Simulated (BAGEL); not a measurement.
# CH3BN− (SMILES [H][B-]([H])([H])C#N) at HF/6-31G(d,p) (DC, density fitting with svp-jkfit, spherical functions)

Aim: the energy difference between two shapes of CH3BN− at HF/6-31G** (DC, density fitting with svp-jkfit, spherical functions), from 2 runs. 

Program for the calculation: BAGEL 1.2.2.

4 further runs of the same task are left out: 2 that didn't finish, 2 set aside as unsound or not needed.

### 1 The system as given

The species is CH3BN− (6 atoms), meant as a singlet with charge -1. As SMILES, `[H][B-]([H])([H])C#N`. The coordinates come from a GFN2-xTB relaxation.

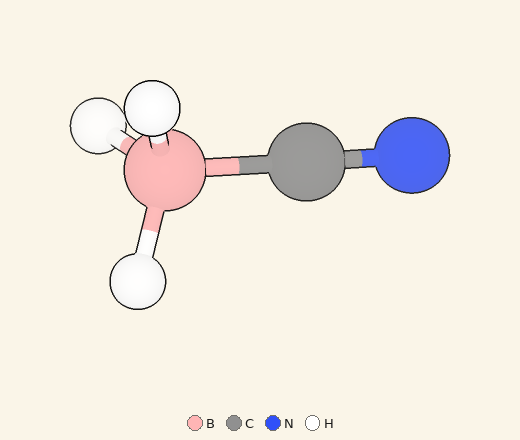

The structure, seen from a chosen angle (boron pink, carbon grey, nitrogen blue, hydrogen white).

### 2 The energy at HF/6-31G(d,p) (DC, density fitting with svp-jkfit, spherical functions)

Input file hf.json:

```json
{ "bagel" : [

{
  "title" : "molecule",
  "basis" : "6-31gss.json",
  "df_basis" : "svp-jkfit",
  "angstrom" : false,
  "geometry" : [
    { "atom" : "B", "xyz" : [    -0.01670518,    -0.00168186,    -0.97358690 ] },
    { "atom" : "C", "xyz" : [     0.02379165,     0.00568808,     1.96488053 ] },
    { "atom" : "N", "xyz" : [     0.07018443,     0.00408181,     4.15412825 ] },
    { "atom" : "H", "xyz" : [     2.16640093,     0.00759670,    -1.74028658 ] },
    { "atom" : "H", "xyz" : [    -1.13120896,     1.89070878,    -1.70691402 ] },
    { "atom" : "H", "xyz" : [    -1.11248177,    -1.90641241,    -1.69822128 ] }
  ]
},

{ "title" : "hf", "charge" : -1 },

{ "title" : "dhf", "charge" : -1, "gaunt" : false, "breit" : false, "pop" : true }

]}
```

The basis set 6-31G** is read from a file made from the Basis Set Exchange's data (not shown).

On the command line:

```bash
$ BAGEL_NUM_THREADS=1 BAGEL hf.json > hf.out
```

Standard output:

```text
* using 1 threads per process

  ===============================================================
  ===============================================================

  *** Geometry ***

  { "atom" : "B", "xyz" : [     -0.016705,     -0.001682,     -0.973587 ] },
  { "atom" : "C", "xyz" : [      0.023792,      0.005688,      1.964881 ] },
  { "atom" : "N", "xyz" : [      0.070184,      0.004082,      4.154128 ] },
  { "atom" : "H", "xyz" : [      2.166401,      0.007597,     -1.740287 ] },
  { "atom" : "H", "xyz" : [     -1.131209,      1.890709,     -1.706914 ] },
  { "atom" : "H", "xyz" : [     -1.112482,     -1.906412,     -1.698221 ] },

  Number of auxiliary basis functions:      281

  Since a DF basis is specified, we compute 2- and 3-index integrals:
    o Being stored without compression. Storage requirement is 0.007 GB

  Number of basis functions:       57
  Number of electrons      :       21

    * METHOD: MOLECULE                             0.07

  *** RHF ***

  === Nuclear Repulsion ===
    51.0379906731

      * DIIS with orbital gradients will be used.

  === RHF iteration (6-31gss.json) ===
      0       -118.61421442          0.02251402           0.01
      1       -118.71421703          0.01646379           0.01
      2       -118.76709845          0.00307675           0.01
      3       -118.76945082          0.00087217           0.01
      4       -118.76967868          0.00011848           0.01
      5       -118.76968501          0.00003892           0.01
      6       -118.76968559          0.00001056           0.01
      7       -118.76968563          0.00000199           0.01
      8       -118.76968563          0.00000079           0.01
      9       -118.76968563          0.00000029           0.01
     10       -118.76968563          0.00000004           0.01
     11       -118.76968563          0.00000001           0.01
     12       -118.76968563          0.00000001           0.01
    * SCF iteration converged.

    * Permanent dipole moment:
           (   -0.002753,    -0.001372,    -0.414414) a.u.

    * METHOD: HF                                   0.22

  *** Geometry (Relativistic) ***

  *** Dirac HF ***

  === Nuclear Repulsion ===
    51.0379906731

      * DIIS with orbital gradients will be used.

  === Dirac RHF iteration (6-31gss.json, RKB) ===
imaginary part of energy is nonzero!! Perhaps Fock is not Hermite for some reasons 1.594750913e-12
      0       -118.82385342          0.00002855           0.85
imaginary part of energy is nonzero!! Perhaps Fock is not Hermite for some reasons 2.155673084e-12
      1       -118.82385279          0.00000349           0.73
imaginary part of energy is nonzero!! Perhaps Fock is not Hermite for some reasons -2.029665796e-12
      2       -118.82385285          0.00000292           0.71
      3       -118.82385291          0.00000066           0.74
imaginary part of energy is nonzero!! Perhaps Fock is not Hermite for some reasons 3.754452348e-12
      4       -118.82385293          0.00000024           0.72
imaginary part of energy is nonzero!! Perhaps Fock is not Hermite for some reasons -1.157547834e-12
      5       -118.82385293          0.00000012           0.73
      6       -118.82385293          0.00000005           0.90
      7       -118.82385293          0.00000003           1.08
imaginary part of energy is nonzero!! Perhaps Fock is not Hermite for some reasons 1.903854404e-12
      8       -118.82385293          0.00000000           0.71
    * SCF iteration converged.

    * Permanent dipole moment: Dirac Hartree-Fock
           (   -0.002769,    -0.001368,    -0.414781) a.u.
    * Printing out population analysis to dhf.log

    * METHOD: DHF                                  8.52

  ===============================================================
```

dhf.log:

```text
spatial MO 1 b_0:s      0.00002086
spatial MO 1 b_0:p      0.00002293
spatial MO 1 b_0:d      0.00000001
spatial MO 1 c_0:s      0.00067497
spatial MO 1 c_0:p      0.00133031
spatial MO 1 c_0:d     -0.00010503
spatial MO 1 n_0:s      0.99805582
spatial MO 1 n_0:p     -0.00000001
spatial MO 1 n_0:d      0.00000051
spatial MO 1 h_0:s     -0.00000012
spatial MO 1 h_0:p     -0.00000000
spatial MO 1 h_1:s     -0.00000012
spatial MO 1 h_1:p     -0.00000000
spatial MO 1 h_2:s     -0.00000012
spatial MO 1 h_2:p     -0.00000000

spatial MO 1 Positive energy basis functions: 0.99941191
spatial MO 1 Negative energy basis functions: 0.00058809

spatial MO 2 b_0:s      0.00061737
spatial MO 2 b_0:p      0.00044067
spatial MO 2 b_0:d     -0.00003511
spatial MO 2 c_0:s      1.00036582
spatial MO 2 c_0:p      0.00000525
spatial MO 2 c_0:d      0.00000264
spatial MO 2 n_0:s     -0.00070723
spatial MO 2 n_0:p     -0.00060326
spatial MO 2 n_0:d     -0.00004671
spatial MO 2 h_0:s     -0.00001319
spatial MO 2 h_0:p     -0.00000000
spatial MO 2 h_1:s     -0.00001314
spatial MO 2 h_1:p     -0.00000000
spatial MO 2 h_2:s     -0.00001311
spatial MO 2 h_2:p     -0.00000000

spatial MO 2 Positive energy basis functions: 0.99957399
spatial MO 2 Negative energy basis functions: 0.00042601

spatial MO 3 b_0:s      0.99919738
spatial MO 3 b_0:p      0.00000104
spatial MO 3 b_0:d      0.00000002
spatial MO 3 c_0:s      0.00048425
spatial MO 3 c_0:p     -0.00081100
spatial MO 3 c_0:d      0.00000202
spatial MO 3 n_0:s     -0.00001525
spatial MO 3 n_0:p     -0.00002260
spatial MO 3 n_0:d     -0.00000000
spatial MO 3 h_0:s      0.00038129
spatial MO 3 h_0:p      0.00000816
spatial MO 3 h_1:s      0.00037863
spatial MO 3 h_1:p      0.00000798
spatial MO 3 h_2:s      0.00037995
spatial MO 3 h_2:p      0.00000814

spatial MO 3 Positive energy basis functions: 0.99971008
spatial MO 3 Negative energy basis functions: 0.00028992

[... 451 lines left out ...]
spatial MO 54 b_0:s      0.04733915
spatial MO 54 b_0:p      0.00522149
spatial MO 54 b_0:d      0.02234890
spatial MO 54 c_0:s      0.00089966
spatial MO 54 c_0:p      0.01304497
spatial MO 54 c_0:d      0.02832662
spatial MO 54 n_0:s      0.00285639
spatial MO 54 n_0:p      0.00473767
spatial MO 54 n_0:d      0.04529084
spatial MO 54 h_0:s     -0.00186740
spatial MO 54 h_0:p      0.27751833
spatial MO 54 h_1:s     -0.00184804
spatial MO 54 h_1:p      0.28083883
spatial MO 54 h_2:s     -0.00188248
spatial MO 54 h_2:p      0.27717505

spatial MO 54 Positive energy basis functions: 0.99988581
spatial MO 54 Negative energy basis functions: 0.00011419

spatial MO 55 b_0:s      0.00000084
spatial MO 55 b_0:p      0.04281883
spatial MO 55 b_0:d      0.11658636
spatial MO 55 c_0:s      0.00000050
spatial MO 55 c_0:p      0.00007289
spatial MO 55 c_0:d      0.00511578
spatial MO 55 n_0:s      0.00000101
spatial MO 55 n_0:p      0.00002473
spatial MO 55 n_0:d      0.00152390
spatial MO 55 h_0:s      0.00738531
spatial MO 55 h_0:p      0.16626829
spatial MO 55 h_1:s      0.02346659
spatial MO 55 h_1:p      0.52790893
spatial MO 55 h_2:s      0.00462722
spatial MO 55 h_2:p      0.10419881

spatial MO 55 Positive energy basis functions: 0.99988248
spatial MO 55 Negative energy basis functions: 0.00011752

spatial MO 56 b_0:s      0.00000002
spatial MO 56 b_0:p      0.04294649
spatial MO 56 b_0:d      0.11638200
spatial MO 56 c_0:s      0.00000020
spatial MO 56 c_0:p      0.00007400
spatial MO 56 c_0:d      0.00518515
spatial MO 56 n_0:s      0.00000017
spatial MO 56 n_0:p      0.00002401
spatial MO 56 n_0:d      0.00157995
spatial MO 56 h_0:s      0.01635002
spatial MO 56 h_0:p      0.36628142
spatial MO 56 h_1:s      0.00012589
spatial MO 56 h_1:p      0.00270266
spatial MO 56 h_2:s      0.01913714
spatial MO 56 h_2:p      0.42921086

spatial MO 56 Positive energy basis functions: 0.99988243
spatial MO 56 Negative energy basis functions: 0.00011757

spatial MO 57 b_0:s     -0.00222930
spatial MO 57 b_0:p      0.01342880
spatial MO 57 b_0:d      0.04441221
spatial MO 57 c_0:s      0.05106533
spatial MO 57 c_0:p      0.04170155
spatial MO 57 c_0:d      0.57729801
spatial MO 57 n_0:s      0.02965098
spatial MO 57 n_0:p      0.04736495
spatial MO 57 n_0:d      0.13489614
spatial MO 57 h_0:s      0.00080063
spatial MO 57 h_0:p      0.02073376
spatial MO 57 h_1:s      0.00074205
spatial MO 57 h_1:p      0.01939951
spatial MO 57 h_2:s      0.00076903
spatial MO 57 h_2:p      0.01996633

spatial MO 57 Positive energy basis functions: 0.99984059
spatial MO 57 Negative energy basis functions: 0.00015941
```

Run time: 9.3 s. Hardware: 1 thread of Intel Xeon 6975P-C (Granite Rapids), shared host; peak memory 0.22 GiB.

### 3 The distorted shape at the same level

Input file input.json:

```json
{ "bagel" : [

{
  "title" : "molecule",
  "basis" : "6-31gss.json",
  "df_basis" : "svp-jkfit",
  "angstrom" : "false",
  "geometry" : [
    { "atom" : "B", "xyz" : [    -0.06826258,     0.38689119,    -1.02289741 ] },
    { "atom" : "C", "xyz" : [     0.04129807,     0.04974515,     1.83533225 ] },
    { "atom" : "N", "xyz" : [     0.19851006,    -0.01987425,     3.85562711 ] },
    { "atom" : "H", "xyz" : [     2.03199227,    -0.07739940,    -1.59505735 ] },
    { "atom" : "H", "xyz" : [    -1.22367514,     1.73374057,    -1.77755198 ] },
    { "atom" : "H", "xyz" : [    -1.10376824,    -2.00119918,    -1.59438272 ] }
  ]
},

{
  "title" : "hf",
  "charge" : -1
},

{
  "title" : "dhf",
  "charge" : -1,
  "gaunt" : "false",
  "breit" : "false",
  "pop" : "true"
}

]}
```

The basis set 6-31G** is read from a file made from the Basis Set Exchange's data (not shown).

On the command line:

```bash
$ BAGEL_NUM_THREADS=1 BAGEL input.json > input.out
```

Standard output:

```text
* using 1 threads per process

  ===============================================================
  ===============================================================

  *** Geometry ***

  { "atom" : "B", "xyz" : [     -0.068263,      0.386891,     -1.022897 ] },
  { "atom" : "C", "xyz" : [      0.041298,      0.049745,      1.835332 ] },
  { "atom" : "N", "xyz" : [      0.198510,     -0.019874,      3.855627 ] },
  { "atom" : "H", "xyz" : [      2.031992,     -0.077399,     -1.595057 ] },
  { "atom" : "H", "xyz" : [     -1.223675,      1.733741,     -1.777552 ] },
  { "atom" : "H", "xyz" : [     -1.103768,     -2.001199,     -1.594383 ] },

  Number of auxiliary basis functions:      281

  Since a DF basis is specified, we compute 2- and 3-index integrals:
    o Being stored without compression. Storage requirement is 0.007 GB

  Number of basis functions:       57
  Number of electrons      :       21

    * METHOD: MOLECULE                             0.06

  *** RHF ***

  === Nuclear Repulsion ===
    53.7304988866

      * DIIS with orbital gradients will be used.

  === RHF iteration (6-31gss.json) ===
      0       -118.54604406          0.02303948           0.01
      1       -118.66871884          0.01392028           0.01
      2       -118.70619465          0.00290409           0.01
      3       -118.70813742          0.00091175           0.01
      4       -118.70834587          0.00010034           0.01
      5       -118.70835066          0.00003181           0.01
      6       -118.70835105          0.00000823           0.01
      7       -118.70835108          0.00000177           0.01
      8       -118.70835108          0.00000074           0.01
      9       -118.70835108          0.00000041           0.01
     10       -118.70835108          0.00000014           0.01
     11       -118.70835108          0.00000005           0.01
     12       -118.70835108          0.00000002           0.01
     13       -118.70835108          0.00000001           0.01
    * SCF iteration converged.

    * Permanent dipole moment:
           (   -0.043443,    -0.375192,    -0.429619) a.u.

    * METHOD: HF                                   0.17

  *** Geometry (Relativistic) ***

  *** Dirac HF ***

  === Nuclear Repulsion ===
    53.7304988866

      * DIIS with orbital gradients will be used.

  === Dirac RHF iteration (6-31gss.json, RKB) ===
imaginary part of energy is nonzero!! Perhaps Fock is not Hermite for some reasons -3.415108702e-12
      0       -118.76273137          0.00002866           0.68
imaginary part of energy is nonzero!! Perhaps Fock is not Hermite for some reasons 1.761759682e-12
      1       -118.76273072          0.00000300           0.72
imaginary part of energy is nonzero!! Perhaps Fock is not Hermite for some reasons 1.192202687e-12
      2       -118.76273077          0.00000215           0.68
      3       -118.76273081          0.00000053           0.73
imaginary part of energy is nonzero!! Perhaps Fock is not Hermite for some reasons 1.989612698e-12
      4       -118.76273081          0.00000017           0.69
imaginary part of energy is nonzero!! Perhaps Fock is not Hermite for some reasons 2.803391361e-12
      5       -118.76273081          0.00000007           0.71
imaginary part of energy is nonzero!! Perhaps Fock is not Hermite for some reasons 2.974195831e-12
      6       -118.76273081          0.00000002           0.69
imaginary part of energy is nonzero!! Perhaps Fock is not Hermite for some reasons -2.698619682e-12
      7       -118.76273081          0.00000001           0.68
      8       -118.76273081          0.00000000           0.76
    * SCF iteration converged.

    * Permanent dipole moment: Dirac Hartree-Fock
           (   -0.043538,    -0.375499,    -0.429934) a.u.
    * Printing out population analysis to dhf.log

    * METHOD: DHF                                  7.46

  ===============================================================
```

dhf.log:

```text
spatial MO 1 b_0:s      0.00002356
spatial MO 1 b_0:p      0.00002495
spatial MO 1 b_0:d      0.00000001
spatial MO 1 c_0:s      0.00097117
spatial MO 1 c_0:p      0.00139818
spatial MO 1 c_0:d     -0.00015553
spatial MO 1 n_0:s      0.99773653
spatial MO 1 n_0:p      0.00000081
spatial MO 1 n_0:d      0.00000095
spatial MO 1 h_0:s     -0.00000037
spatial MO 1 h_0:p     -0.00000000
spatial MO 1 h_1:s     -0.00000003
spatial MO 1 h_1:p     -0.00000000
spatial MO 1 h_2:s     -0.00000024
spatial MO 1 h_2:p     -0.00000000

spatial MO 1 Positive energy basis functions: 0.99941210
spatial MO 1 Negative energy basis functions: 0.00058790

spatial MO 2 b_0:s      0.00066286
spatial MO 2 b_0:p      0.00050930
spatial MO 2 b_0:d     -0.00004840
spatial MO 2 c_0:s      1.00059350
spatial MO 2 c_0:p      0.00000788
spatial MO 2 c_0:d      0.00000383
spatial MO 2 n_0:s     -0.00100002
spatial MO 2 n_0:p     -0.00070077
spatial MO 2 n_0:d      0.00002063
spatial MO 2 h_0:s     -0.00002680
spatial MO 2 h_0:p      0.00000000
spatial MO 2 h_1:s     -0.00000545
spatial MO 2 h_1:p     -0.00000001
spatial MO 2 h_2:s     -0.00001654
spatial MO 2 h_2:p     -0.00000000

spatial MO 2 Positive energy basis functions: 0.99957422
spatial MO 2 Negative energy basis functions: 0.00042578

spatial MO 3 b_0:s      0.99882288
spatial MO 3 b_0:p      0.00000058
spatial MO 3 b_0:d     -0.00000002
spatial MO 3 c_0:s      0.00060132
spatial MO 3 c_0:p     -0.00079024
spatial MO 3 c_0:d      0.00000473
spatial MO 3 n_0:s     -0.00002446
spatial MO 3 n_0:p     -0.00003055
spatial MO 3 n_0:d     -0.00000000
spatial MO 3 h_0:s      0.00049959
spatial MO 3 h_0:p      0.00001791
spatial MO 3 h_1:s      0.00047083
spatial MO 3 h_1:p      0.00014552
spatial MO 3 h_2:s      0.00028452
spatial MO 3 h_2:p     -0.00000261

spatial MO 3 Positive energy basis functions: 0.99971017
spatial MO 3 Negative energy basis functions: 0.00028983

[... 451 lines left out ...]
spatial MO 54 b_0:s      0.00211207
spatial MO 54 b_0:p      0.00657860
spatial MO 54 b_0:d      0.10871976
spatial MO 54 c_0:s      0.00060000
spatial MO 54 c_0:p      0.00854772
spatial MO 54 c_0:d      0.37038595
spatial MO 54 n_0:s      0.00052593
spatial MO 54 n_0:p      0.00507723
spatial MO 54 n_0:d      0.20775934
spatial MO 54 h_0:s      0.00006335
spatial MO 54 h_0:p      0.07697069
spatial MO 54 h_1:s     -0.00107051
spatial MO 54 h_1:p      0.19219429
spatial MO 54 h_2:s      0.00029107
spatial MO 54 h_2:p      0.02124451

spatial MO 54 Positive energy basis functions: 0.99988659
spatial MO 54 Negative energy basis functions: 0.00011341

spatial MO 55 b_0:s      0.01522441
spatial MO 55 b_0:p      0.03102505
spatial MO 55 b_0:d      0.12019861
spatial MO 55 c_0:s      0.00283525
spatial MO 55 c_0:p      0.00954561
spatial MO 55 c_0:d      0.04573338
spatial MO 55 n_0:s      0.00437620
spatial MO 55 n_0:p      0.00631234
spatial MO 55 n_0:d      0.02089675
spatial MO 55 h_0:s      0.03534780
spatial MO 55 h_0:p      0.61596165
spatial MO 55 h_1:s      0.00089109
spatial MO 55 h_1:p      0.05838128
spatial MO 55 h_2:s      0.00097314
spatial MO 55 h_2:p      0.03229744

spatial MO 55 Positive energy basis functions: 0.99987432
spatial MO 55 Negative energy basis functions: 0.00012568

spatial MO 56 b_0:s      0.00289946
spatial MO 56 b_0:p      0.00839223
spatial MO 56 b_0:d      0.03822683
spatial MO 56 c_0:s      0.06943341
spatial MO 56 c_0:p      0.06737177
spatial MO 56 c_0:d      0.52529195
spatial MO 56 n_0:s      0.05364019
spatial MO 56 n_0:p      0.07894907
spatial MO 56 n_0:d      0.08692424
spatial MO 56 h_0:s      0.00446414
spatial MO 56 h_0:p      0.03646761
spatial MO 56 h_1:s      0.00127355
spatial MO 56 h_1:p      0.02397732
spatial MO 56 h_2:s      0.00001864
spatial MO 56 h_2:p      0.00266959

spatial MO 56 Positive energy basis functions: 0.99982193
spatial MO 56 Negative energy basis functions: 0.00017807

spatial MO 57 b_0:s      0.02473777
spatial MO 57 b_0:p      0.07360670
spatial MO 57 b_0:d      0.08546196
spatial MO 57 c_0:s      0.00498367
spatial MO 57 c_0:p     -0.00146732
spatial MO 57 c_0:d      0.03216448
spatial MO 57 n_0:s      0.00167555
spatial MO 57 n_0:p      0.00085542
spatial MO 57 n_0:d      0.00814644
spatial MO 57 h_0:s      0.00099528
spatial MO 57 h_0:p      0.02081691
spatial MO 57 h_1:s      0.10779512
spatial MO 57 h_1:p      0.62855820
spatial MO 57 h_2:s      0.00129748
spatial MO 57 h_2:p      0.01037235

spatial MO 57 Positive energy basis functions: 0.99985924
spatial MO 57 Negative energy basis functions: 0.00014076
```

Run time: 8.1 s. Hardware: 1 thread of Intel Xeon 6975P-C (Granite Rapids), shared host; peak memory 0.22 GiB.

### 4 Outcome

Level: HF/6-31G** (DC, density fitting with svp-jkfit, spherical functions).

| quantity | value |
| --- | --- |
| first shape: total energy | -118.82385 Eh |
| distorted shape: total energy | -118.76273 Eh |
| energy change with the atoms displaced | 1.663 eV |

**Reading.** With the atoms displaced the energy rises by 1.66 eV (160 kJ/mol). The first shape isn't relaxed at this level, so the change isn't measured from a minimum.
